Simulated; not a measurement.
## Electronic structure of CH5ClMoN2 (SMILES [CH3][Mo](=[NH])(=[NH])[Cl]) in real space

Input file:

```
crystal:
  periodic: [false, false, false]
  atoms:
    - {symbol: C, position_ang: [-1.352855, -0.507604, -0.447399]}
    - {symbol: Cl, position_ang: [0.027414, 2.832448, 0.279512]}
    - {symbol: Mo, position_ang: [0.351474, 0.557696, 0.155268]}
    - {symbol: N, position_ang: [0.741487, -0.140994, 1.672248]}
    - {symbol: "N", position_ang: [1.528895, 0.117818, -1.011609]}
    - {symbol: H, position_ang: [-1.192993, -1.593137, -0.506183]}
    - {symbol: H, position_ang: [-2.149990, -0.300770, 0.285829]}
    - {symbol: H, position_ang: [-1.643710, -0.132654, -1.442726]}
    - {symbol: H, position_ang: [1.351299, -0.618149, 2.333954]}
    - {symbol: H, position_ang: [2.421980, -0.265852, -1.315894]}
basis:
  gaussian: {orbitals: def2-TZVPD}
total_charge: 0
hamiltonian: {xc: pbe0}
output: {forces: true, orbitals: {seedname: orbitals}}
```

Run with:

```sh
dft run input.yaml --threads 2 --pin off --max-ram 5220MiB --events-out events.jsonl --progress --plain --runs-dir runs
```

Geometry: PBE0-D4/def2-SVP; core potentials replace the inner electrons of Mo.

Method: isolated molecule in a Gaussian basis; Kohn-Sham density functional theory, functional PBE0.

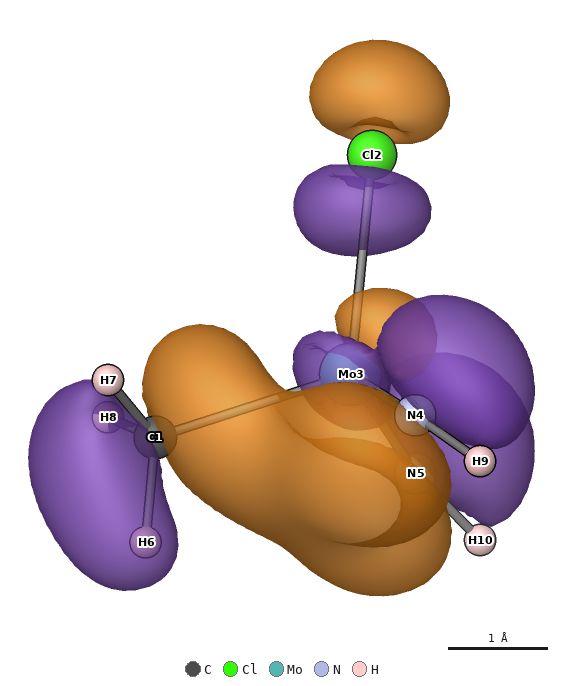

Figure 1. The HOMO−1 at ±0.1 Å⁻³ᐟ² (orange and purple are the two phases), seen from one side.

Q: Where does this orbital lie, and at what energy?

A: It lies mainly on N4 (about 20 %), N5 (about 20 %), C1 (about 20 %), Mo3 (about 20 %) and Cl2 (about 10 %). Its energy is −8.25 eV.

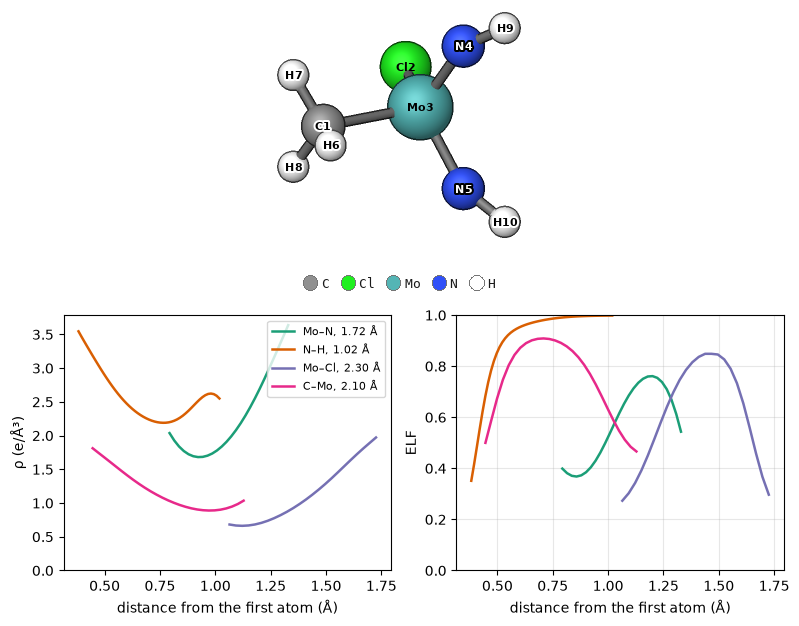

Figure 2. Electron density and ELF along straight lines between neighbouring atoms. The curves leave out the atomic cores. The structure is drawn too.

Q: What can be read from the curves?

A: Mo–N (1.72 Å): the density is about 1.8 e/Å³ at the midpoint; the ELF peaks at about 0.75 in the valence shell of N, 0.5 Å from its nucleus, and drops to about 0.35 between the two atoms.
N–H (1.02 Å): the density is about 2.9 e/Å³ at the midpoint; the ELF climbs to about 1 towards the hydrogen, as it does in any bond to H (an ordinary covalent bond to hydrogen).
Mo–Cl (2.30 Å): ρ at the midpoint is about 0.67 e/Å³; the ELF peaks at about 0.85 in the valence shell of Cl, 0.9 Å from its nucleus, and is about 0.40 at the midpoint.
C–Mo (2.10 Å): ρ is about 0.92 e/Å³ halfway; the ELF peaks at about 0.90 in the valence shell of C, 0.7 Å from its nucleus, and is about 0.55 at the midpoint.

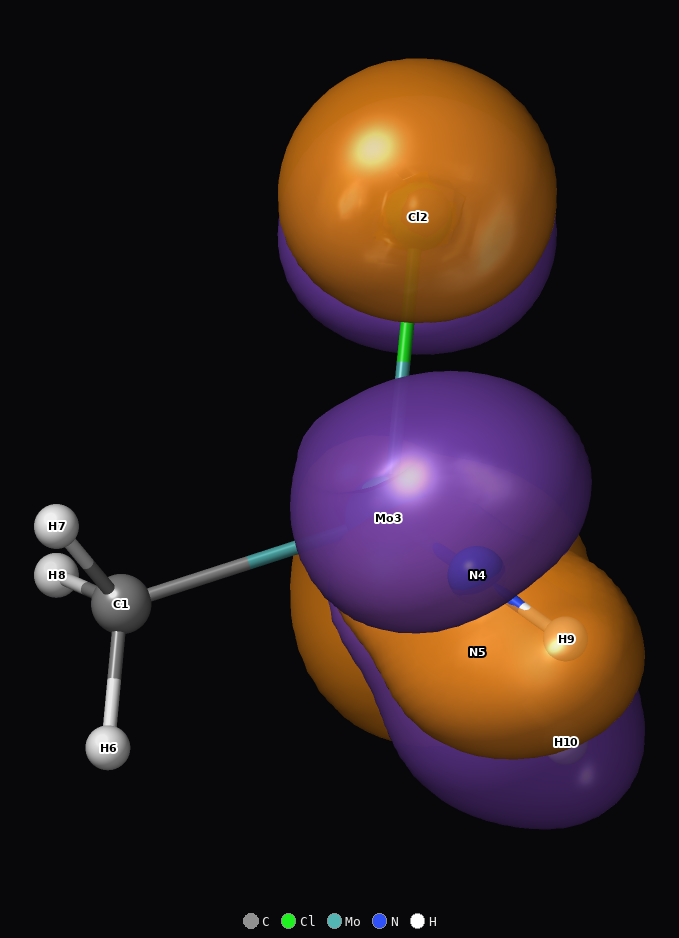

Figure 3. The HOMO at ±0.08 Å⁻³ᐟ² (orange and purple are the two phases), seen from one side.

Q: What is the character of this orbital?

A: Its weight (Hirshfeld) is mainly on N4 (about 30 %), N5 (about 30 %), Cl2 (about 20 %) and Mo3 (about 10 %); largely a combination of lone pairs on N4, N5 and Cl2. Its energy is −8.02 eV.

Timing: the run behind this (10 atoms in its input) needed 12 s on 2 threads of Arm Neoverse V1. The host was shared, and the program was a development build.
